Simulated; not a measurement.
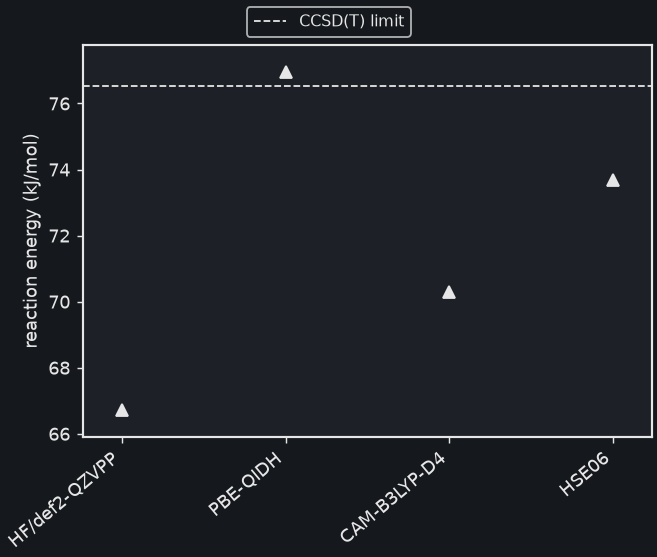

Electronic reaction energy of C₃H₈O (CCOC) + InN₂H₅O ([NH2][In]([NH2])[OH]) → CH₇InN₂O (C[O][In]([NH2])[NH2]) + C₂H₆O (COC) (SMILES in brackets) at several levels (functionals in def2-TZVPP unless a basis is named), isolated molecules at PBE0-D4 triple-zeta geometries, minima by their frequencies, no zero-point or thermal terms. The line is frozen-core CCSD(T) at the basis limit (MP2 extrapolated from triple and quadruple zeta, plus CCSD(T) less MP2 in a smaller set). PBE-QIDH holds a correlation term that converges slowly with the basis, so part of the distance to the limit is basis error. No dispersion term is added to PBE-QIDH and HSE06. Core potentials past Kr.

Question: Which level comes closest to the line (CCSD(T) limit), and which misses most?

Answer: Closest PBE-QIDH (77.0 kJ/mol), against 76.5 kJ/mol; farthest HF/def2-QZVPP (66.7 kJ/mol).

Question: Give the values.

Answer:
| level | kJ/mol | less CCSD(T) limit |
| --- | --- | --- |
| HF/def2-QZVPP | 66.7 | −9.8 |
| PBE-QIDH | 77.0 | 0.4 |
| CAM-B3LYP-D4 | 70.3 | −6.2 |
| HSE06 | 73.7 | −2.8 |
| CCSD(T) limit | 76.5 | 0.0 |

Note: outer-core shells are correlated without core-valence functions, which makes the correlated values less sure; spin-orbit coupling is left out, and with In it can shift these values; one conformer of each flexible molecule.
